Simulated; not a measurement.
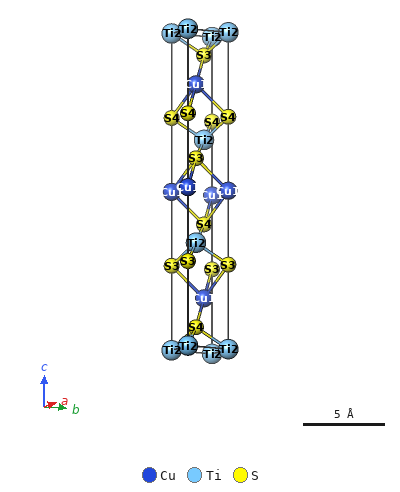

The structure as given in the input (ball-and-stick view of the cell 3 times as large as that of the calculation, set on its symmetry axes, seen at an oblique angle; atoms are numbered from 1 in the order of the input). An atom can appear more than once, as a periodic image.

Run report: TiCuS2, single-point calculation (part 1 of 2)

The run: single-point calculation of TiCuS2 (R-3m, 4 atoms in the cell). Method and program: DFT LDA+U, scalar-relativistic, plane waves, PAW, Ueff = 1 eV on Ti atom 2 d, spin-polarised.

The structure was built on a prototype by a generator; it need not be a known phase. It belongs to a series of runs on one base structure; here: ferromagnetic start, free, natural orbitals of the symmetric run filled by rank. Figures and captions count atoms from 1; the log counts them from 0 in places.

The input:
```yaml
crystal:
  lattice:
    - [1.81031522, 1.04518598, 6.57213507]
    - [-1.81031522, 1.04518598, 6.57213507]
    - [0.0, -2.09037196, 6.57213507]
  atoms:
    - { symbol: Cu, position: [0.5, 0.5, 0.5] }
    - { symbol: Ti, position: [0.0, 0.0, 0.0], spin: 1.0 }
    - { symbol: S, position: [0.2667, 0.2667, 0.2667] }
    - { symbol: S, position: [0.7333, 0.7333, 0.7333] }
basis:
  ecutwfc: 420
  ecutrho_ratio: 4
kpoints:
  mp_grid: { grid: [6, 6, 6] }
hamiltonian:
  xc: lda
  hubbard:
    sites:
      - { site: 1, l: d, u_eff: 1.0, starting_ns: [{ spin: up, occupation_matrix: s1up }, { spin: down, occupation_matrix: s1down }] }
    occupation_matrices:
      s1up:
        matrix:
          - [0.02, 0.0, 0.0, 0.0, 0.0]
          - [0.0, 0.02, 0.0, 0.0, 0.0]
          - [0.0, 0.0, 0.85759, 0.30685, 0.0]
          - [0.0, 0.0, 0.30685, 0.13241, 0.0]
          - [0.0, 0.0, 0.0, 0.0, 0.02]
      s1down:
        matrix:
          - [0.02, 0.0, 0.0, 0.0, 0.0]
          - [0.0, 0.02, 0.0, 0.0, 0.0]
          - [0.0, 0.0, 0.02, 0.0, 0.0]
          - [0.0, 0.0, 0.0, 0.02, 0.0]
          - [0.0, 0.0, 0.0, 0.0, 0.02]
    ns_hold: { iters: 10 }
scf:
  occupations: { method: gaussian, width: 0.05 }
  lower_state_search: "off"
  max_iter: 150
output:
  forces: true
  stress: true
  eigenvalues: true
  populations: true
  hubbard: { sites: [{ site: 1, l: d }] }
  write_density: true
  write_potential: true
  elf: true
  volumetric_format: npy
magnetization:
  spin_polarized: true
```

Hardware: 2 threads of AMD EPYC (Zen 4), 16 GiB of memory available, shared host.

Launch command:
```bash
dft run input.yaml --threads 2 --pin off --max-ram 3072MiB --backend cpu --events-out ev --progress --plain --runs-dir out
```

The program's output:
```
Warning: crystal.symmetry: narrowed to the stabiliser of the occupation matrices — unitary ops 12 → 4; lowered by the specified shell (site 1, l: d); largest admitted image defect 4.4e-16, smallest excluded 6.3e-1 — at a splitting's scale: the group the occupation matrices' own texture admits
basis.fft_grid_basis auto: the FFT boxes are laid along the combinations [[1, -1, 0], [0, 1, 0], [0, -1, 1]] of the cell's own vectors, 3.621, 6.897 and 3.621 Å long. The dense box has 25×48×25 points. Along the cell's own vectors, as sized, it would have 48×48×48, 3.69 times as many. Of the 12 symmetry operations that the crystal satisfies within crystal.symmetry.tolerance (time reversal apart; of a slab, those that keep its plane) the dense box along the cell's own vectors carries 12, and the one as laid loses 8 of those. basis.fft_grid_basis: typed keeps the cell's own vectors: state it where this run's energies or levels are differenced outside the engine with another run's, or held beside a run that keeps those vectors. Those combinations have planes normal to reciprocal vector 3, as the cell's own vectors have. Each planar average written beside output.write_density, output.write_potential has a row for each plane of the box: 25. The volumetric files lie along those combinations, not along the cell's own vectors: a cube or XSF file states them, and fields.json those of NumPy files.
Cu: projections on atomic orbitals take those of the free atom [Ne] 3s2 3p6 3d10 4s1, of charge +0.00 (hamiltonian.pseudopotentials.projection_atoms); the dataset's partial waves leave at most 2.0e-6 of an orbital's norm unspanned inside its sphere
Ti: projections on atomic orbitals take those of the free atom [Ne] 3s2 3p6 3d2 4s2, of charge +0.00 (hamiltonian.pseudopotentials.projection_atoms); the dataset's partial waves leave at most 4.1e-7 of an orbital's norm unspanned inside its sphere
S: projections on atomic orbitals take those of the free atom [Ne] 3s2 3p4, of charge +0.00 (hamiltonian.pseudopotentials.projection_atoms); the dataset's partial waves leave at most 1.6e-7 of an orbital's norm unspanned inside its sphere
Engine: dft, x86_64-unknown-linux-gnu
Pseudopotentials: kind: paw
Pseudopotential: Cu, paw, valence charge 19, recommended cutoff 420 eV (normal), Cu.paw
Pseudopotential: Ti, paw, valence charge 12, recommended cutoff 420 eV (normal), Ti.paw
Pseudopotential: S, paw, valence charge 6, recommended cutoff 420 eV (normal), S.paw
Functional definition: SPW92
  exchange = slater_x
  correlation = pw_c
Crystal: 4 atoms, lattice volume = 74.611 Å³
Basis set: ecut = 420 eV, 1449 PW (Γ), FFT grids on a1−a2, a2, −a2+a3
Bands: 27, of which v1, the nominal top of the filled ones, is band 22 counted from 1 (21 counted from 0)
Symmetry: 4 space group operations
k-points: 68 of 216
Non-local potential: Cu, projectors of the file, l = 0: 3, l = 1: 2, l = 2: 3, l = 3: 1
Non-local potential: Ti, projectors of the file, l = 0: 3, l = 1: 2, l = 2: 3, l = 3: 1
Non-local potential: S, projectors of the file, l = 0: 2, l = 1: 2, l = 2: 2
PAW form: soft (Blöchl's): semilocal exchange-correlation on the pseudo side does not see the compensation charge
PAW frozen core: Cu, regenerated for the run's functional, and the local potential with it (the file was generated under x = pbe(κ = 0.804, μ = 0.2195149727645171), c = pbe(β = 0.06672455060314922))
PAW frozen core: Ti, regenerated for the run's functional, and the local potential with it (the file was generated under x = pbe(κ = 0.804, μ = 0.2195149727645171), c = pbe(β = 0.06672455060314922))
PAW frozen core: S, regenerated for the run's functional, and the local potential with it (the file was generated under x = pbe(κ = 0.804, μ = 0.2195149727645171), c = pbe(β = 0.06672455060314922))
PAW one-centre angular grid: Cu, 590 points (default); XC on 64 Gauss nodes
PAW one-centre angular grid: Ti, 590 points (default); XC on 64 Gauss nodes
PAW one-centre angular grid: S, 110 points (default); XC on 64 Gauss nodes
Initial density: superposition of atomic densities (chi_scale 0.1, normalization cell, long waves kept (reshape's long-wave potential 0.09 eV rms))
Starting moments: Σ|m| = 1 μB on 1 of 4 sites
Initial wavefunctions: pseudopotential atomic-orbital guess
Functional: x = slater, c = lda
SCF iter   1: F=—  HF=-10756.700829 eV  |F-HF|=—  |Δ(HF+E_count)|=         —  Δρ=4.08e-1 (↑4.03e-1 ↓4.08e-1)  dr2=7.48e2  dr2_m=1.12e-1  M=0.605 μB ∫|m|=0.738 μB  β_m=0.30  ethr=3.10e-3  ⟨swp⟩=5.4  Hψ=14875  notcnv=0
preconditioner: auto → Kerker (q_TF=auto, 2.489 Å⁻¹)  [metal: Δε(μ)=0.004 eV  Ē_g=5.610 eV  σ=0.050 eV  W_gap=0.04  n_scr=22 (ndim 8)  ℏωp=22.3 eV  f_vac=0.000  D(μ)=14.91/eV (n_scr^D=288)]
spin=Collinear: Kerker preconditioning applied to the charge; magnetization (m = ρ↑ − ρ↓) channel mixes plain (no charge-response kernel on spin).
SCF iter   2: F=—  HF=-10783.433119 eV  |F-HF|=—  |Δ(HF+E_count)|=    2.67e1  Δρ=2.21e-1 (↑2.21e-1 ↓2.00e-1)  dr2=8.96e1  dr2_m=4.57e-1  M=0.074 μB ∫|m|=0.112 μB  β_m=0.30  ethr=3.10e-3  ⟨swp⟩=5.8  Hψ=12122  notcnv=0  defer=18
SCF iter   3: F=—  HF=-10754.927385 eV  |F-HF|=—  |Δ(HF+E_count)|=    2.85e1  Δρ=1.35e-1 (↑1.35e-1 ↓1.19e-1)  dr2=3.92e1  dr2_m=2.08e-1  M=0.104 μB ∫|m|=0.157 μB  β_m=0.30  ethr=3.10e-3  ⟨swp⟩=4.0  Hψ=10696  notcnv=0  defer=157
SCF iter   4: F=—  HF=-10746.336501 eV  |F-HF|=—  |Δ(HF+E_count)|=    8.59e0  Δρ=2.24e-2 (↑2.24e-2 ↓1.99e-2)  dr2=1.06e0  dr2_m=4.39e-2  M=0.736 μB ∫|m|=0.759 μB  β_m=1.00  ethr=3.10e-3  ⟨swp⟩=4.1  Hψ=10537  notcnv=0  defer=166
SCF iter   5: F=—  HF=-10746.229855 eV  |F-HF|=—  |Δ(HF+E_count)|=   1.07e-1  Δρ=1.61e-2 (↑1.61e-2 ↓9.70e-3)  dr2=6.40e-1  dr2_m=2.34e-2  M=0.894 μB ∫|m|=0.944 μB  β_m=1.00  ethr=2.46e-3  ⟨swp⟩=2.5  Hψ=5485  notcnv=0  defer=146
SCF iter   6: F=—  HF=-10745.889895 eV  |F-HF|=—  |Δ(HF+E_count)|=   3.40e-1  Δρ=1.30e-2 (↑1.26e-2 ↓1.30e-2)  dr2=3.07e-1  dr2_m=1.26e-3  M=0.943 μB ∫|m|=1.007 μB  β_m=1.00  ethr=1.49e-3  ⟨swp⟩=2.8  Hψ=6684  notcnv=0  defer=141
SCF iter   7: F=—  HF=-10745.841672 eV  |F-HF|=—  |Δ(HF+E_count)|=   4.82e-2  Δρ=3.76e-3 (↑3.76e-3 ↓3.27e-3)  dr2=3.02e-2  dr2_m=1.83e-4  M=0.938 μB ∫|m|=1.010 μB  β_m=0.30  ethr=7.15e-4  ⟨swp⟩=2.1  Hψ=6787  notcnv=0  defer=147
Mixer restart at iter 7: flushing history
spin-set hold released at iteration 7 (site moments contracting): the magnetisation degrees of freedom join the quasi-Newton model from the next iteration; the mixer history was flushed
SCF iter   8: F=—  HF=-10745.861421 eV  |F-HF|=—  |Δ(HF+E_count)|=   1.97e-2  Δρ=4.80e-3 (↑4.80e-3 ↓4.60e-3)  dr2=5.08e-2  dr2_m=1.38e-4  M=0.955 μB ∫|m|=1.028 μB  β_m=0.65  ethr=7.03e-5  ⟨swp⟩=2.2  Hψ=6189  notcnv=0  defer=147
SCF iter   9: F=—  HF=-10745.883218 eV  |F-HF|=—  |Δ(HF+E_count)|=   2.18e-2  Δρ=2.39e-3 (↑2.39e-3 ↓2.22e-3)  dr2=2.01e-2  dr2_m=1.73e-4  M=0.963 μB ∫|m|=1.039 μB  β_m=0.82  ethr=7.03e-5  ⟨swp⟩=2.1  Hψ=4955  notcnv=0  defer=147
SCF iter  10: F=—  HF=-10745.884942 eV  |F-HF|=—  |Δ(HF+E_count)|=   1.72e-3  Δρ=1.89e-3 (↑1.89e-3 ↓1.82e-3)  dr2=8.50e-3  dr2_m=3.37e-5  M=0.969 μB ∫|m|=1.049 μB  β_m=0.67  ethr=4.67e-5  ⟨swp⟩=2.3  Hψ=6937  notcnv=0  defer=147
SCF iter  11: F=—  HF=-10745.883137 eV  |F-HF|=—  |Δ(HF+E_count)|=   1.81e-3  Δρ=4.91e-4 (↑4.91e-4 ↓4.50e-4)  dr2=1.35e-3  dr2_m=8.45e-6  M=0.967 μB ∫|m|=1.047 μB  β_m=0.67  ethr=1.98e-5  ⟨swp⟩=2.0  Hψ=6903  notcnv=0  defer=147
Mixer restart at iter 11: flushing history
SCF iter  12: F=—  HF=-10745.896861 eV  |F-HF|=—  |Δ(HF+E_count)|=         —  Δρ=6.02e-4 (↑6.02e-4 ↓5.68e-4)  dr2=1.62e-3  dr2_m=1.04e-5  M=0.967 μB ∫|m|=1.047 μB  β_m=0.67  ethr=3.15e-6  ⟨swp⟩=1.0  Hψ=3776  notcnv=0  defer=147
SCF iter  13: F=—  HF=-10746.157001 eV  |F-HF|=—  |Δ(HF+E_count)|=   2.60e-1  Δρ=4.71e-3 (↑4.71e-3 ↓1.37e-3)  dr2=1.64e-2  dr2_m=3.60e-3  M=0.972 μB ∫|m|=1.056 μB  β_m=0.61  ethr=3.15e-6  ⟨swp⟩=3.2  Hψ=7396  notcnv=0  defer=147
SCF iter  14: F=—  HF=-10746.217404 eV  |F-HF|=—  |Δ(HF+E_count)|=   6.04e-2  Δρ=5.07e-3 (↑5.07e-3 ↓2.10e-3)  dr2=1.95e-2  dr2_m=3.52e-3  M=0.970 μB ∫|m|=1.052 μB  β_m=0.90  ethr=3.15e-6  ⟨swp⟩=2.5  Hψ=7964  notcnv=0  defer=148
SCF iter  15: F=—  HF=-10746.238693 eV  |F-HF|=—  |Δ(HF+E_count)|=   2.13e-2  Δρ=5.60e-3 (↑5.60e-3 ↓4.87e-3)  dr2=5.79e-2  dr2_m=1.52e-3  M=0.993 μB ∫|m|=1.078 μB  β_m=0.78  ethr=3.15e-6  ⟨swp⟩=3.2  Hψ=8540  notcnv=0  defer=146
SCF iter  16: F=—  HF=-10746.233047 eV  |F-HF|=—  |Δ(HF+E_count)|=   5.65e-3  Δρ=2.54e-3 (↑2.54e-3 ↓1.72e-3)  dr2=9.46e-3  dr2_m=5.24e-4  M=0.986 μB ∫|m|=1.070 μB  β_m=0.67  ethr=3.15e-6  ⟨swp⟩=3.0  Hψ=8493  notcnv=0  defer=151
SCF iter  17: F=—  HF=-10746.231819 eV  |F-HF|=—  |Δ(HF+E_count)|=   1.23e-3  Δρ=9.64e-4 (↑9.64e-4 ↓2.22e-4)  dr2=3.77e-4  dr2_m=1.57e-4  M=0.985 μB ∫|m|=1.068 μB  β_m=0.83  ethr=3.15e-6  ⟨swp⟩=2.1  Hψ=7438  notcnv=0  defer=152
SCF iter  18: F=—  HF=-10746.232407 eV  |F-HF|=—  |Δ(HF+E_count)|=   5.88e-4  Δρ=5.48e-4 (↑5.48e-4 ↓1.07e-4)  dr2=1.37e-4  dr2_m=4.79e-5  M=0.986 μB ∫|m|=1.069 μB  β_m=0.92  ethr=8.78e-7  ⟨swp⟩=2.0  Hψ=5502  notcnv=0  defer=152
SCF iter  19: F=—  HF=-10746.232648 eV  |F-HF|=—  |Δ(HF+E_count)|=   2.41e-4  Δρ=1.92e-4 (↑1.92e-4 ↓7.79e-5)  dr2=1.94e-5  dr2_m=5.40e-6  M=0.988 μB ∫|m|=1.071 μB  β_m=0.96  ethr=3.19e-7  ⟨swp⟩=2.0  Hψ=5933  notcnv=0  defer=152
SCF iter  20: F=—  HF=-10746.232663 eV  |F-HF|=—  |Δ(HF+E_count)|=   1.57e-5  Δρ=7.54e-5 (↑7.54e-5 ↓2.11e-5)  dr2=3.11e-6  dr2_m=9.15e-7  M=0.988 μB ∫|m|=1.071 μB  β_m=0.98  ethr=4.50e-8  ⟨swp⟩=2.0  Hψ=5881  notcnv=0  defer=152
SCF iter  21: F=—  HF=-10746.232667 eV  |F-HF|=—  |Δ(HF+E_count)|=   3.41e-6  Δρ=3.06e-5 (↑3.06e-5 ↓1.39e-5)  dr2=6.72e-7  dr2_m=1.40e-7  M=0.988 μB ∫|m|=1.071 μB  β_m=0.99  ethr=7.23e-9  ⟨swp⟩=2.0  Hψ=5697  notcnv=0  defer=152
SCF iter  22: F=—  HF=-10746.232667 eV  |F-HF|=—  |Δ(HF+E_count)|=   4.00e-7  Δρ=9.12e-6 (↑9.12e-6 ↓5.66e-6)  dr2=1.02e-7  dr2_m=1.21e-8  M=0.988 μB ∫|m|=1.071 μB  β_m=0.99  ethr=1.56e-9  ⟨swp⟩=2.0  Hψ=5864  notcnv=0  defer=152
iter 23 met the thresholds in force, and the SCF goes on: an eigenvalue changes by 1.82 meV, over its tolerance of 0.50 meV (output.eigenvalues, Limitations)
SCF iter  23: F=-10746.232667 eV  HF=-10746.232667 eV  |F-HF|=7.24e-8  |Δ(HF+E_count)|=   2.16e-8  Δρ=5.30e-6 (↑5.14e-6 ↓5.30e-6)  dr2=5.79e-8  dr2_m=4.35e-10  M=0.988 μB ∫|m|=1.071 μB  β_m=0.95  ethr=2.33e-10  ⟨swp⟩=12.4  Hψ=23726  notcnv=0
iter 24 met the thresholds in force, and the SCF goes on: an eigenvalue changes by 0.82 meV, over its tolerance of 0.50 meV (output.eigenvalues, Limitations)
SCF iter  24: F=-10746.232667 eV  HF=-10746.232667 eV  |F-HF|=1.41e-8  |Δ(HF+E_count)|=   8.98e-9  Δρ=2.87e-6 (↑2.87e-6 ↓2.55e-6)  dr2=1.53e-8  dr2_m=5.28e-10  M=0.988 μB ∫|m|=1.071 μB  β_m=1.00  ethr=1.35e-10  ⟨swp⟩=5.0  Hψ=20541  notcnv=0
Mixer restart at iter 24: flushing history
SCF iter  25: F=-10746.232667 eV  HF=-10746.232667 eV  |F-HF|=6.55e-7  |Δ(HF+E_count)|=   7.96e-8  Δρ=1.36e-5 (↑1.36e-5 ↓1.23e-5)  dr2=6.06e-7  dr2_m=4.55e-9  M=0.988 μB ∫|m|=1.071 μB  β_m=1.00  ethr=3.56e-11  ⟨swp⟩=2.1  Hψ=6493  notcnv=0  κ⁻¹=1.0e0(r=1)
SCF iter  26: F=-10746.232667 eV  HF=-10746.232667 eV  |F-HF|=1.86e-8  |Δ(HF+E_count)|=   7.85e-8  Δρ=2.19e-6 (↑2.19e-6 ↓1.31e-6)  dr2=1.99e-8  dr2_m=2.79e-10  M=0.988 μB ∫|m|=1.071 μB  ethr=3.56e-11  ⟨swp⟩=5.4  Hψ=20540  notcnv=0
WARN: hamiltonian.hubbard: on 1 of 2 specified blocks the occupation matrix of this SCF's result fails the test of the specified filling. At site 1 ↑ (sites count from 0 in the list of atoms of the cell that this SCF solves) the least filled combination of the orbitals specified full has occupation 0.403, and the fullest combination of the orbitals specified empty has occupation 0.403; the filling counts as kept where the first is at least 0.75 and exceeds the second by more than 0.25. The state of this SCF's result may not hold the specified filling, though these bounds can also misjudge a state that does. This warning does not say which state is lower in energy, or whether the specified filling is a self-consistent state at all; see hamiltonian.hubbard.sites[].starting_ns, Limitations, and scf.initial_density.shell_occupations in the input reference
SCF 1 converged in 26 iterations: F = -10746.232667 eV  dr2 = 1.99e-8
  greatest PAW one-centre occupation: 1.000 electrons in one spin orbital (limit 2), on the Cu atom at site 0 (counted from 0), in its partial waves of l = 1
```

Timing: the run behind this (4 atoms in its input) took 14 s of wall time on 2 threads of AMD EPYC 9R14 (Zen 4). The machine was shared with other jobs. The program was a development build.
